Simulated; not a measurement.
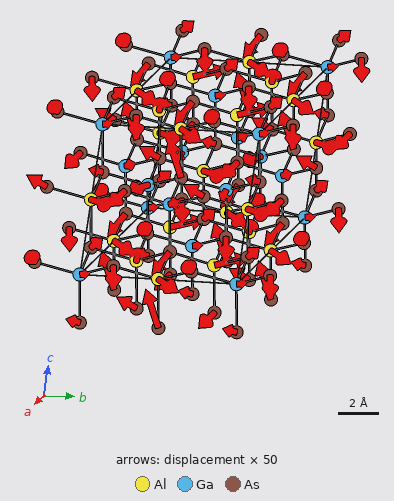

This is a relaxation of a crystal of AlGaAs2 (a generated structure, set up in P1) (coarse preliminary run). The starting structure is drawn; red arrows show the displacements (the part carried along by the change of the cell is left out), 50 times their true length.

Style: ball-and-stick. Shown: the larger cell on standard axes (2 times the calculation's cell), slightly off an axis.

Case: Al and Ga exchanged on 2 pairs of sites drawn at random in a supercell of the crystal.

Level of theory: DFT PBE, scalar-relativistic, plane waves, PAW.

Input
```yaml
crystal:
  lattice:
    - [4.0572845951, 2.3424743532, -6.6218136516]
    - [0.0, -4.6849487063, -6.6218136516]
    - [-4.0572845951, 2.3424743532, -6.6218136516]
  atoms:
    - { symbol: Al, position: [0.0020596393, 0.5004630827, 0.4945031278] }
    - { symbol: Ga, position: [0.501200665, 0.5007212033, 0.000842601] }
    - { symbol: Al, position: [0.4977148212, 0.0024513012, 0.4980382055] }
    - { symbol: Ga, position: [0.9984115288, 0.000603594, 0.9994295526] }
    - { symbol: Al, position: [0.4967875775, 0.9988603426, 0.0038952787] }
    - { symbol: Al, position: [0.003393442, 0.0030727203, 0.494943577] }
    - { symbol: Ga, position: [0.0067249733, 0.4987705339, 0.9966362704] }
    - { symbol: Ga, position: [0.5001164714, 0.5013970907, 0.4976484112] }
    - { symbol: As, position: [0.8771699944, 0.3774470282, 0.3742382163] }
    - { symbol: As, position: [0.3764776576, 0.3797156868, 0.8704083203] }
    - { symbol: As, position: [0.3772596193, 0.8728524401, 0.3770109853] }
    - { symbol: As, position: [0.8716417088, 0.8778083663, 0.8742460066] }
    - { symbol: As, position: [0.3735944694, 0.8736040683, 0.8778527519] }
    - { symbol: As, position: [0.8720918531, 0.8777453062, 0.3746148707] }
    - { symbol: As, position: [0.8756958763, 0.3760777801, 0.8734975461] }
    - { symbol: As, position: [0.3738284339, 0.3728599148, 0.3780929233] }
  symmetry: { detect: false }
basis:
  ecutwfc: 420
kpoints:
  mp_grid: { grid: [2, 2, 2], shift: [0.5, 0.5, 0.5] }
hamiltonian:
  xc: pbe
scf:
  occupations: { method: gaussian, width: 0.1 }
  lower_state_search: "off"
output:
  forces: true
  stress: true
  eigenvalues: true
relax:
  adjacent_minimum: "off"
  f_tol: 0.04
  max_steps: 50
  cell: { stress_tol: 0.3 }
```

Launched with:
```bash
dft run input.yaml --threads 4 --pin off --max-ram 9216MiB --backend cpu --events-out ev --progress --plain --runs-dir out
```

Describe the change and its energy.

Answer. As10 moves most relative to the cell: 0.042 Å roughly along [0 −1 2]. Largest moves by element: As 0.042 Å, Al 0.040 Å, Ga 0.035 Å. The drawn cell changes at constant volume: a 14.053 → 14.084 Å (+0.2 %), b 8.112 → 8.063 Å (−0.6 %), c 8.115 → 8.164 Å (+0.6 %), β 125.3° → 125.4°, γ 90.0° → 89.2°. Near-neighbour distances that change, for instance: Ga7–As10 2.450 → 2.487 Å, Ga8–As11 2.461 → 2.495 Å, Al3–As16 2.454 → 2.484 Å, Al3–As13 2.516 → 2.487 Å. Among the angles between lasting bonds that change: As11–Al3–As16 110.9° → 108.2°, Al5–As11–Al6 107.6° → 110.1°, Ga2–As10–Ga8 110.8° → 108.6°. The space group stays P1 (No. 1). Over 2 accepted moves (3 points after the start) the energy falls by 4.9 meV per atom. The largest force component goes from 0.47 to 0.04 eV/Å. The pressure goes from 0.04 to −0.01 GPa. At 1 point the geometry stayed and the basis and grid were re-selected for the new cell (energy shift of less than 0.05 meV per atom at most each time).

Timing: the PBE cell relaxation behind this (16 atoms in its input) took 42 s on 4 threads of Intel Xeon at 2.5 GHz (Skylake/Cascade Lake), with a peak memory of 1.1 GiB. The host was shared with other jobs. The program was a development build.
